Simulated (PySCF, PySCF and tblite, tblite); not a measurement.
# C5HClN2O2: a path driven as an atom shift, and NMR exchange

How fast is an atom shift in C5HClN2O2 (`N#CC(=O)/C(Cl)=C(\O)C#N`), and when do the exchanging lines merge?

Computed with tblite 0.8.0 (tight binding) and PySCF 2.14.0 (DFT, with response routines of our own); each step states its level. Atoms count from 0 throughout.

## (1) The molecule as given

11 atoms, charge 0, multiplicity 1; geometry from: force field or distance geometry start.

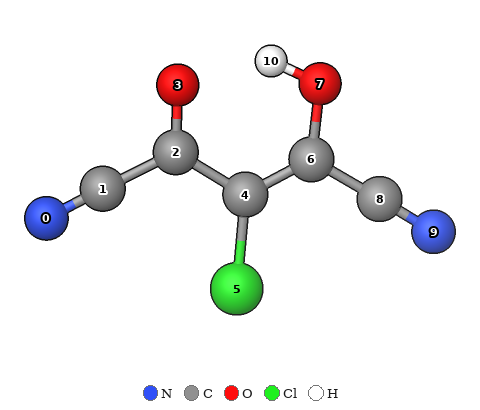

The starting geometry (nitrogen blue, carbon grey, oxygen red, chlorine green, hydrogen white), atoms numbered.

## (2) GFN2-xTB relaxation, start minimum

What the job is given:

```
{"job": {"xc": "GFN2-xTB", "basis": "xTB", "kind": "relax"}, "charge": 0, "multiplicity": 1}
N     -3.575300     0.720400    -0.593200
C     -2.468300     0.754900    -0.294700
C     -1.049600     0.765500     0.096200
O     -0.613400     1.761500     0.678200
C     -0.154200    -0.378700    -0.216800
Cl    -0.855300    -1.726800    -1.063000
C      1.147900    -0.331500     0.133900
O      1.739900     0.738200     0.813000
C      2.035300    -1.425600    -0.155900
N      2.730000    -2.312600    -0.398300
H      1.068200     1.437300     0.974600
```

The run is started by

```
$ OMP_NUM_THREADS=1 python ens_run.py task.json out
```

This one command runs the whole study; its stages follow in the order run.

What it wrote:

```text
step      E/eV     max force
  0    -805.56493    2.909
  1    -805.67230    2.933
  2    -805.67219    3.155
  3    -805.73813    0.876
  4    -805.75398    0.519
  5    -805.76604    0.684
  6    -805.76340    1.461
  7    -805.77439    0.236
  8    -805.77538    0.106
  9    -805.77655    0.092
 10    -805.77744    0.080
 11    -805.77787    0.081
 12    -805.77886    0.108
 13    -805.77986    0.128
 14    -805.78084    0.094
 15    -805.78153    0.084
 16    -805.78210    0.073
 17    -805.78256    0.091
 18    -805.78293    0.078
 19    -805.78324    0.064
 20    -805.78354    0.065
 21    -805.78384    0.063
 22    -805.78407    0.053
 23    -805.78424    0.031
 24    -805.78438    0.032
 25    -805.78453    0.036
 26    -805.78467    0.037
 27    -805.78478    0.030
 28    -805.78487    0.029
 29    -805.78494    0.022
 30    -805.78497    0.014
 31    -805.78498    0.007
 32    -805.78498    0.006
 33    -805.78499    0.009
 34    -805.78500    0.011
 35    -805.78500    0.007
 36    -805.78501    0.006
 37    -805.78501    0.010
 38    -805.78502    0.013
 39    -805.78502    0.009
 40    -805.78503    0.003
```

Gain 0.220 eV; displacement 0.07 Å root mean square.

## (3) Relaxed scan, to the middle

What the job is given:

```
{"job": {"xc": "GFN2-xTB", "basis": "xTB", "coordinate": [["d", [10, 7], 1], ["d", [10, 3], -1]], "kind": "drive"}, "charge": 0, "multiplicity": 1}
N     -3.503723     0.620653    -0.625315
C     -2.407270     0.682664    -0.307384
C     -1.026782     0.808959     0.116959
O     -0.622736     1.805988     0.704508
C     -0.172967    -0.320118    -0.203013
Cl    -0.849572    -1.677610    -1.034945
C      1.154402    -0.299785     0.156798
O      1.735304     0.698133     0.791087
C      1.984501    -1.416875    -0.163221
N      2.644189    -2.314554    -0.422426
H      1.070080     1.415214     0.960987
```

What it wrote:

```text
point  coordinate     E/eV
  0     -0.620     -805.77172
  1     -0.476     -805.73281
  2     -0.327     -805.67165
  3     -0.168     -805.60964
  4      0.000     -805.58183
```

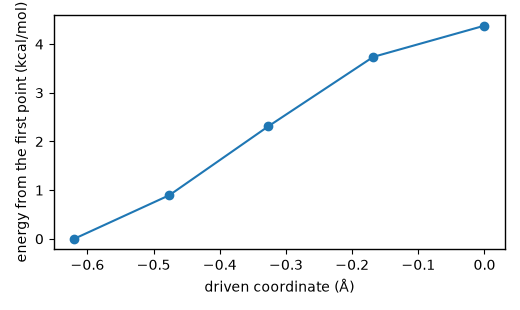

Energy along the scan.

## (4) Relaxed scan, from the middle, back

What the job is given:

```
{"job": {"xc": "GFN2-xTB", "basis": "xTB", "coordinate": [["d", [10, 7], 1], ["d", [10, 3], -1]], "kind": "drive"}, "charge": 0, "multiplicity": 1}
N     -3.449911     0.722870    -0.578769
C     -2.347605     0.743979    -0.275805
C     -0.961966     0.764518     0.101622
O     -0.482337     1.770535     0.710092
C     -0.170560    -0.355102    -0.224988
Cl    -0.834718    -1.722364    -1.047471
C      1.185841    -0.306941     0.153553
O      1.674773     0.695495     0.760962
C      2.024283    -1.429850    -0.162750
N      2.697267    -2.320431    -0.410654
H      0.708172     1.464364     0.876798
```

What it wrote:

```text
point  coordinate     E/eV
  0     -0.106     -805.59334
  1     -0.209     -805.62370
  2     -0.308     -805.66356
  3     -0.402     -805.70396
  4     -0.494     -805.73842
  5     -0.584     -805.76444
  6     -0.673     -805.77923
  7     -0.763     -805.78492
```

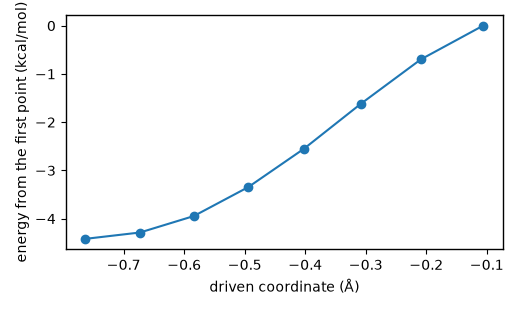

Energy along the scan.

## (5) Relaxed scan, from the middle, on

job is that of step 4.

What it wrote:

```text
point  coordinate     E/eV
  0      0.106     -805.59317
  1      0.209     -805.62310
  2      0.308     -805.66290
  3      0.402     -805.70416
  4      0.494     -805.73876
  5      0.584     -805.76429
  6      0.673     -805.77976
  7      0.763     -805.78436
```

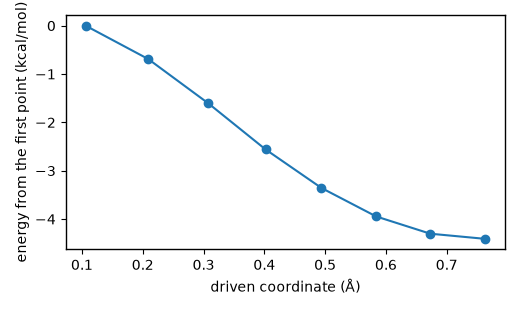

Energy along the scan.

## (6) Nudged elastic band, leg 1

What the job is given:

```
{"job": {"xc": "GFN2-xTB", "basis": "xTB", "kind": "neb"}, "charge": 0, "multiplicity": 1}
N     -3.495660     0.625416    -0.641403
C     -2.399107     0.687177    -0.323708
C     -1.018221     0.813768     0.099386
O     -0.611587     1.815133     0.677789
C     -0.167334    -0.320385    -0.210440
Cl    -0.847555    -1.683772    -1.029579
C      1.160547    -0.299322     0.147599
O      1.743632     0.702855     0.773042
C      1.989127    -1.419893    -0.164264
N      2.647830    -2.320069    -0.417136
H      1.079722     1.422480     0.937403
```

What it wrote:

```text
image   E - E0 / eV
  0       0.0000
  1       0.0160
  2       0.1054
  3       0.2035
  4       0.1139
  5       0.0187
  6      -0.0000
```

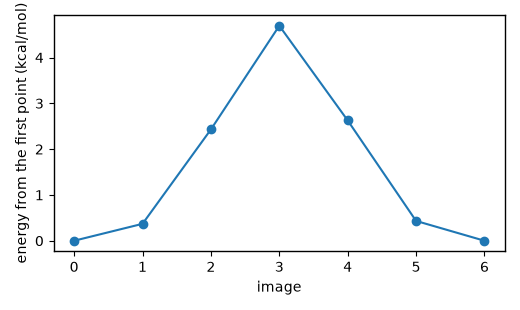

Energy along the band.

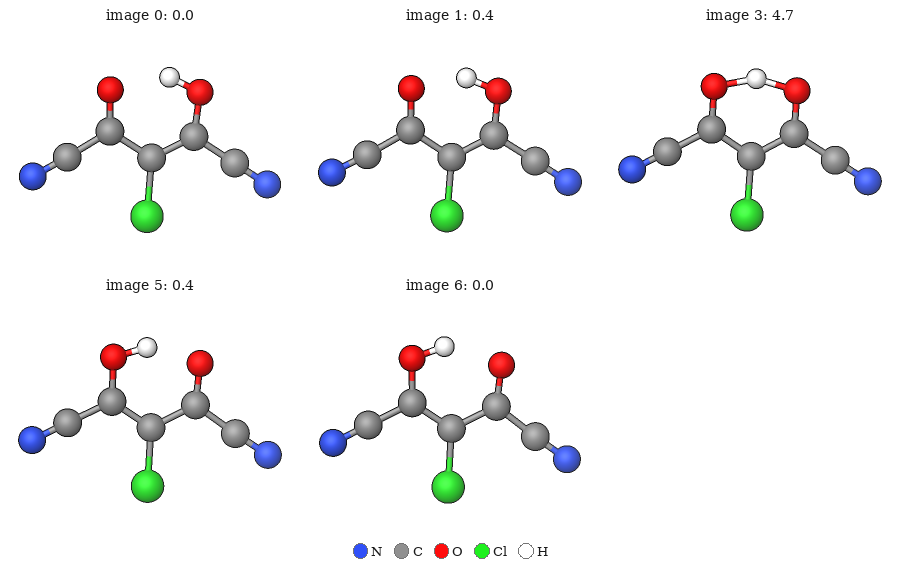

Images along the band, with energies in kcal/mol.

## (7) Saddle search, leg 1

What the job is given:

```
{"job": {"xc": "GFN2-xTB", "basis": "xTB", "kind": "saddle"}, "charge": 0, "multiplicity": 1}
N     -3.452702     0.723057    -0.573899
C     -2.350493     0.738715    -0.269453
C     -0.963820     0.764283     0.105991
O     -0.485543     1.773375     0.708859
C     -0.171906    -0.357346    -0.215513
Cl    -0.846038    -1.729905    -1.022156
C      1.184031    -0.309090     0.164532
O      1.670643     0.695950     0.771010
C      2.020691    -1.435195    -0.145856
N      2.687241    -2.328605    -0.401349
H      0.707897     1.464761     0.877832
```

What it wrote:

```text
step      E/eV     max force
  0    -805.58147   0.0362
  1    -805.58217   0.0187
  2    -805.58217   0.0000
lowest wavenumbers (cm-1): -1321.3 51.7 103.6 119.5 126.9 235.5
```

Point group C2v; 1 imaginary mode, 1321i cm⁻¹, carried by H10. Steps downhill from it reached both ends.

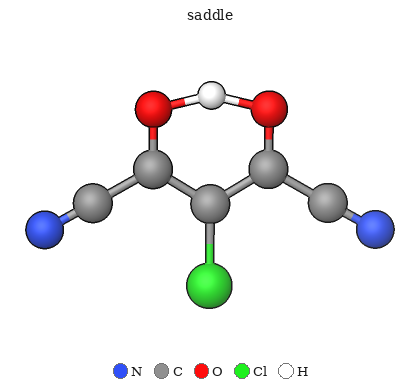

The saddle point.

## (8) DFT refinement, start: B3LYP-D3(BJ)/def2-SVP

What the job is given:

```
{"job": {"xc": "B3LYP", "basis": "def2-SVP", "kind": "refine"}, "charge": 0, "multiplicity": 1}
N     -3.503723     0.620653    -0.625315
C     -2.407270     0.682664    -0.307384
C     -1.026782     0.808959     0.116959
O     -0.622736     1.805988     0.704508
C     -0.172967    -0.320118    -0.203013
Cl    -0.849572    -1.677610    -1.034945
C      1.154402    -0.299785     0.156798
O      1.735304     0.698133     0.791087
C      1.984501    -1.416875    -0.163221
N      2.644189    -2.314554    -0.422426
H      1.070080     1.415214     0.960987
```

What it wrote:

```text
step      E/eV     max force
  0    -24782.96290   2.0142
  1    -24783.03375   0.3755
  2    -24783.03673   0.5003
  3    -24783.03890   0.0906
  4    -24783.03910   0.0479
  5    -24783.03914   0.0391
  6    -24783.03915   0.0114
```

Run time: 86 s. Hardware: 1 thread of Intel Xeon 6975P-C, shared host; peak memory 0.62 GiB.

Gain 0.076 eV; displacement 0.08 Å root mean square.

**DFT refinement, saddle of leg 1: B3LYP-D3(BJ)/def2-SVP**

What the job is given:

```
{"job": {"xc": "B3LYP", "basis": "def2-SVP", "kind": "refine"}, "charge": 0, "multiplicity": 1}
N     -3.460216     0.741085    -0.559195
C     -2.354538     0.743963    -0.267557
C     -0.966666     0.758274     0.103465
O     -0.485551     1.767842     0.705192
C     -0.174589    -0.362735    -0.216606
Cl    -0.834619    -1.734106    -1.035699
C      1.181671    -0.311537     0.163432
O      1.670516     0.694183     0.765372
C      2.021784    -1.435320    -0.145392
N      2.697726    -2.325360    -0.387274
H      0.704482     1.463710     0.874262
```

What it wrote:

```text
step      E/eV     max force
  0    -24782.83637   1.9972
  1    -24782.91279   0.1958
  2    -24782.90321   0.7484
  3    -24782.91409   0.0325
  4    -24782.91425   0.0530
  5    -24782.91426   0.0197
  6    -24782.91430   0.0073
```

Wall time 86 s (1 thread of Intel Xeon 6975P-C, shared host); peak memory 0.61 GiB.

Gain 0.078 eV; displacement 0.06 Å root mean square.

## (9) Shieldings, start: BHandHLYP/pcSseg-1 in cyclohexane

What the job is given:

```
{"job": {"kind": "nmr", "xc": "BHandHLYP", "basis": "pcSseg-1", "solvent": "cyclohexane", "pop": false}, "charge": 0, "multiplicity": 1}
N     -3.554350     0.757767    -0.573938
C     -2.431315     0.733230    -0.289449
C     -1.020164     0.777975     0.104202
O     -0.587771     1.771721     0.697141
C     -0.181830    -0.361189    -0.224066
Cl    -0.850684    -1.722068    -1.055277
C      1.151584    -0.320429     0.146092
O      1.698665     0.693368     0.778517
C      2.040225    -1.415219    -0.148164
N      2.768701    -2.287115    -0.377145
H      0.972363     1.374630     0.916124
```

What it wrote:

```text
coarse grid: 11976 points
cycle   1  E = -910.5304499723  dE =  2.180e+00  |g| = 1.129e+00  |ddm| = 3.671e+00
cycle   2  E = -910.0125003955  dE =  5.179e-01  |g| = 1.999e+00  |ddm| = 2.621e+00
cycle   3  E = -910.8141758138  dE = -8.017e-01  |g| = 1.070e-01  |ddm| = 1.809e+00
cycle   4  E = -910.8156469905  dE = -1.471e-03  |g| = 8.593e-02  |ddm| = 1.439e-01
cycle   5  E = -910.8170523839  dE = -1.405e-03  |g| = 1.724e-02  |ddm| = 7.358e-02
cycle   6  E = -910.8171119454  dE = -5.956e-05  |g| = 8.576e-03  |ddm| = 2.132e-02
cycle   7  E = -910.8171304236  dE = -1.848e-05  |g| = 2.864e-03  |ddm| = 1.007e-02
cycle   8  E = -910.8171326489  dE = -2.225e-06  |g| = 1.199e-03  |ddm| = 4.486e-03
final grid: 117560 points
cycle   9  E = -910.8763336008  dE = -1.450e-05  |g| = 2.219e-03  |ddm| = 1.296e-02
cycle  10  E = -910.8763330036  dE =  5.972e-07  |g| = 2.984e-03  |ddm| = 4.058e-03
cycle  11  E = -910.8763348297  dE = -1.826e-06  |g| = 5.119e-04  |ddm| = 2.608e-03
cycle  12  E = -910.8763348892  dE = -5.942e-08  |g| = 2.530e-04  |ddm| = 5.544e-04
cycle  13  E = -910.8763349055  dE = -1.638e-08  |g| = 8.434e-05  |ddm| = 3.032e-04
cycle  14  E = -910.8763349079  dE = -2.404e-09  |g| = 3.463e-05  |ddm| = 1.107e-04
cycle  15  E = -910.8763349084  dE = -4.566e-10  |g| = 1.137e-05  |ddm| = 6.144e-05
converged SCF energy = -910.8763349084

GIAO shielding tensors (ppm)
atom      isotropic    diamagn.    paramagn.     s11        s22        s33       span
  0 N      -76.556     337.317    -413.874   -248.681   -209.575    228.586    477.267
  1 C       66.838     260.103    -193.265    -54.215    -45.197    299.927    354.143
  2 C        1.783     243.223    -241.440   -108.902     28.530     85.720    194.622
  3 O     -208.089     400.507    -608.596   -593.864   -377.523    347.120    940.985
  4 C       56.781     258.961    -202.180    -43.506     87.673    126.176    169.682
  5 Cl     788.399    1146.689    -358.290    660.928    690.691   1013.579    352.651
  6 C       19.377     245.066    -225.689    -88.489     45.622    100.998    189.486
  7 O      153.995     390.384    -236.389     -0.661    156.844    305.802    306.462
  8 C       67.908     259.274    -191.366    -51.911    -47.852    303.485    355.396
  9 N      -91.596     337.642    -429.238   -254.600   -229.316    209.128    463.728
 10 H       17.244      28.417     -11.172      4.720     16.165     30.849     26.129
```

It took 20 s on 1 thread of Intel Xeon 6975P-C, shared host; peak memory 0.9 GiB.

This run: HOMO -9.23 eV, LUMO -3.15 eV; dipole 1.11 D.

## (10) Shieldings, saddle of leg 1: BHandHLYP/pcSseg-1 in cyclohexane

What the job is given:

```
{"job": {"kind": "nmr", "xc": "BHandHLYP", "basis": "pcSseg-1", "solvent": "cyclohexane", "pop": false}, "charge": 0, "multiplicity": 1}
N     -3.505854     0.843756    -0.522411
C     -2.379812     0.782534    -0.255886
C     -0.972872     0.739352     0.092857
O     -0.470186     1.741907     0.697123
C     -0.188772    -0.391876    -0.234505
Cl    -0.848421    -1.761603    -1.052605
C      1.170627    -0.328250     0.152396
O      1.641156     0.690423     0.755648
C      2.067095    -1.432081    -0.131902
N      2.806046    -2.298696    -0.345645
H      0.680991     1.414535     0.844931
```

What it wrote:

```text
coarse grid: 11976 points
cycle   1  E = -910.5283714622  dE =  2.230e+00  |g| = 1.114e+00  |ddm| = 3.675e+00
cycle   2  E = -910.0353355044  dE =  4.930e-01  |g| = 1.957e+00  |ddm| = 2.484e+00
cycle   3  E = -910.8038574646  dE = -7.685e-01  |g| = 9.526e-02  |ddm| = 1.699e+00
cycle   4  E = -910.8050034414  dE = -1.146e-03  |g| = 7.845e-02  |ddm| = 1.277e-01
cycle   5  E = -910.8061732241  dE = -1.170e-03  |g| = 2.145e-02  |ddm| = 7.326e-02
cycle   6  E = -910.8062661859  dE = -9.296e-05  |g| = 6.485e-03  |ddm| = 2.105e-02
cycle   7  E = -910.8062770644  dE = -1.088e-05  |g| = 1.810e-03  |ddm| = 8.446e-03
cycle   8  E = -910.8062779360  dE = -8.716e-07  |g| = 6.111e-04  |ddm| = 3.118e-03
final grid: 117560 points
cycle   9  E = -910.8682425086  dE = -1.550e-05  |g| = 2.567e-03  |ddm| = 1.395e-02
cycle  10  E = -910.8682419820  dE =  5.266e-07  |g| = 3.132e-03  |ddm| = 3.723e-03
cycle  11  E = -910.8682437234  dE = -1.741e-06  |g| = 4.129e-04  |ddm| = 2.524e-03
cycle  12  E = -910.8682437536  dE = -3.026e-08  |g| = 2.102e-04  |ddm| = 4.729e-04
cycle  13  E = -910.8682437621  dE = -8.504e-09  |g| = 8.655e-05  |ddm| = 2.437e-04
cycle  14  E = -910.8682437639  dE = -1.724e-09  |g| = 2.197e-05  |ddm| = 7.293e-05
cycle  15  E = -910.8682437640  dE = -1.489e-10  |g| = 9.318e-06  |ddm| = 2.652e-05
converged SCF energy = -910.8682437640

GIAO shielding tensors (ppm)
atom      isotropic    diamagn.    paramagn.     s11        s22        s33       span
  0 N      -89.775     337.441    -427.215   -260.247   -220.026    210.949    471.196
  1 C       68.064     259.453    -191.389    -51.884    -46.894    302.970    354.854
  2 C        3.075     244.980    -241.905   -105.688     19.634     95.279    200.967
  3 O        3.804     397.560    -393.755   -194.667   -117.379    323.460    518.127
  4 C       58.627     258.861    -200.233    -45.498     89.525    131.856    177.354
  5 Cl     805.443    1146.560    -341.117    678.177    714.346   1023.805    345.628
  6 C        3.066     244.972    -241.906   -105.685     19.597     95.286    200.971
  7 O        3.671     397.560    -393.889   -194.841   -117.544    323.398    518.238
  8 C       68.056     259.450    -191.394    -51.897    -46.907    302.974    354.871
  9 N      -89.741     337.440    -427.180   -260.214   -219.995    210.987    471.202
 10 H        8.293      21.834     -13.540     -8.067      4.655     28.292     36.359
```

Wall time 22 s (1 thread of Intel Xeon 6975P-C, shared host); peak memory 0.89 GiB.

In short: HOMO -9.16 eV, LUMO -3.25 eV; dipole 0.69 D.

## (11) The path in numbers

What the job is given:

```
{"job": {"smiles": "N#CC(=O)C(Cl)=C(O)C#N", "charge": 0, "mult": 1, "motion": "shift", "what": "hydrogen transfer in a chelate ring", "atoms": [10, 7, 3], "drives": [{"terms": [["d", [10, 7], 1], ["d", [10, 3], -1]], "neg": true, "n": 14}], "study": "path", "level": {"kind": "nmr", "xc": "BHandHLYP", "basis": "pcSseg-1", "solvent": "cyclohexane"}, "fields": [270, 360, 800], "first": 4, "seed": 762, "refine": {"xc": "B3LYP", "basis": "def2-SVP"}, "kind": "path"}, "charge": 0, "multiplicity": 1}
N     -3.503723     0.620653    -0.625315
C     -2.407270     0.682664    -0.307384
C     -1.026782     0.808959     0.116959
O     -0.622736     1.805988     0.704508
C     -0.172967    -0.320118    -0.203013
Cl    -0.849572    -1.677610    -1.034945
C      1.154402    -0.299785     0.156798
O      1.735304     0.698133     0.791087
C      1.984501    -1.416875    -0.163221
N      2.644189    -2.314554    -0.422426
H      1.070080     1.415214     0.960987
```

What it wrote:

```text
stationary points (kcal/mol above the start)
  n  kind          group   xTB      DFT    lowest mode
  0  minimum      Cs       0.00     0.00      50.0
  1  saddle       C2v      4.68     5.20   -1321.3
  2  minimum      Cs      -0.00     0.00      50.0

GFN2-xTB energies: T/K, barrier G, reaction G (kcal/mol), k forward, k back (1/s)
 150.00     2.17    -0.00   2.19e+09   2.19e+09
 200.00     2.21    -0.00   1.61e+10   1.61e+10
 250.00     2.27    -0.00   5.43e+10   5.43e+10
 298.15     2.34    -0.00   1.21e+11   1.21e+11
 350.00     2.42     0.00   2.25e+11   2.25e+11
 400.00     2.51     0.00   3.54e+11   3.54e+11
 500.00     2.72     0.00   6.78e+11   6.78e+11

B3LYP-D3(BJ)/def2-SVP energies: T/K, barrier G, reaction G (kcal/mol), k forward, k back (1/s)
 150.00     0.37    -0.00   9.15e+11   9.14e+11
 200.00     0.41    -0.00   1.48e+12   1.48e+12
 250.00     0.47    -0.00   2.03e+12   2.03e+12
 298.15     0.54    -0.00   2.51e+12   2.51e+12
 350.00     0.62     0.00   2.99e+12   2.99e+12
 400.00     0.71     0.00   3.41e+12   3.41e+12
 500.00     0.92     0.00   4.14e+12   4.14e+12

BHandHLYP/pcSseg-1 + D3(BJ), IEF-PCM cyclohexane energies: T/K, barrier G, reaction G (kcal/mol), k forward, k back (1/s)
 150.00     2.69    -0.00   3.77e+08   3.76e+08
 200.00     2.73    -0.00   4.29e+09   4.29e+09
 250.00     2.79    -0.00   1.89e+10   1.89e+10
 298.15     2.86    -0.00   4.98e+10   4.98e+10
 350.00     2.94     0.00   1.06e+11   1.06e+11
 400.00     3.04     0.00   1.83e+11   1.83e+11
 500.00     3.24     0.00      4e+11      4e+11
```

Barriers by level (kcal/mol; entropies in cal/(mol K)). Zero-point and thermal terms come from xTB in every row. ΔG‡ leaves symmetry out; the rate counts one path; effective ΔG‡, where given, is the barrier that would give that rate by Eyring's equation alone:

```csv
level,ΔE‡,with zero-point,ΔH‡,ΔS‡,ΔG‡ (298 K),ΔE of reaction,k at 298 K (1/s),effective ΔG‡
GFN2-xTB,4.68,2.11,1.84,-1.7,2.34,0.00,1.2e+11,2.34
B3LYP-D3(BJ)/def2-SVP,2.88,0.32,0.04,-1.7,0.54,0.00,2.5e+12,0.54
"BHandHLYP/pcSseg-1 + D3(BJ), IEF-PCM cyclohexane",5.20,2.64,2.36,-1.7,2.86,0.00,5e+10,2.86
```

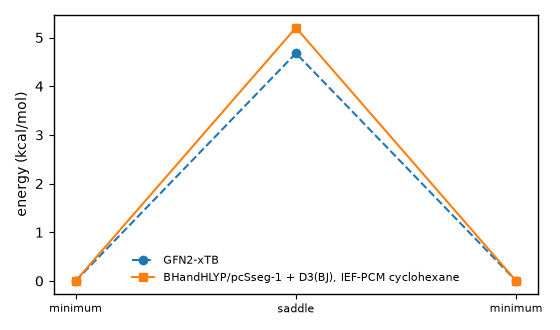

Stationary points at both levels.

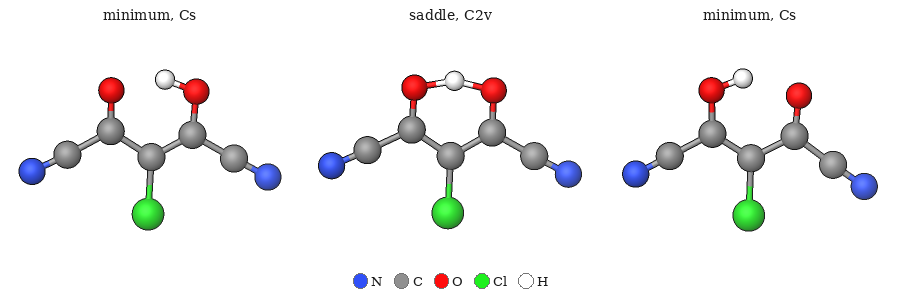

The stationary points in order.

Sites that the driver pairs across this motion, and where their lines would merge (no couplings; faster rotations or exchange between molecules can average them sooner):

```csv
nucleus,sites: shielding (ppm),proton frequency (MHz),spread (Hz),coalescence (K),lines at 298 K
$^{17}$O,O3: -208.1; O7: 154.0,270,13258,75,1
$^{17}$O,O3: -208.1; O7: 154.0,360,17678,76,1
$^{17}$O,O3: -208.1; O7: 154.0,800,39284,80,1
$^{13}$C,C2: 1.8; C6: 19.4,270,1195,66,1
$^{13}$C,C2: 1.8; C6: 19.4,360,1593,67,1
$^{13}$C,C2: 1.8; C6: 19.4,800,3540,70,1
$^{15}$N,N0: -76.6; N9: -91.6,270,412,63,1
$^{15}$N,N0: -76.6; N9: -91.6,360,549,64,1
$^{15}$N,N0: -76.6; N9: -91.6,800,1220,67,1
$^{13}$C,C1: 66.8; C8: 67.9,270,73,59,1
$^{13}$C,C1: 66.8; C8: 67.9,360,97,59,1
$^{13}$C,C1: 66.8; C8: 67.9,800,215,62,1
```

Lines of quadrupolar nuclei are broad, so their coalescence could hardly be seen.

## (12) Summary of results

| quantity | value |
| --- | --- |
| barrier (BHandHLYP/pcSseg-1 + D3(BJ), IEF-PCM cyclohexane) | ΔE‡ 5.2, ΔG‡(298 K) 2.9 kcal/mol |
| barrier (GFN2-xTB) | ΔE‡ 4.7 kcal/mol |
| rate at 298 K | 5e+10 s⁻¹ |
| end of the path | the start, renumbered or mirrored |
| coalescence of $^{13}$C C2 | 70 K at 800 MHz |

The barrier is 5.2 kcal/mol at the DFT level (xTB: 4.7); with thermal terms and the count of paths the DFT value gives a rate of 5e+10 s⁻¹ at 298 K. An error of 1.4 kcal/mol changes that rate tenfold. The $^{13}$C lines of C2 and its partners, 3540 Hz apart at 800 MHz, merge at 70 K, so by this path alone the exchange at 298 K is fast for them; other paths were not followed. The moving atom is hydrogen and the barrier is narrow, so tunnelling, which is left out, should speed the exchange.
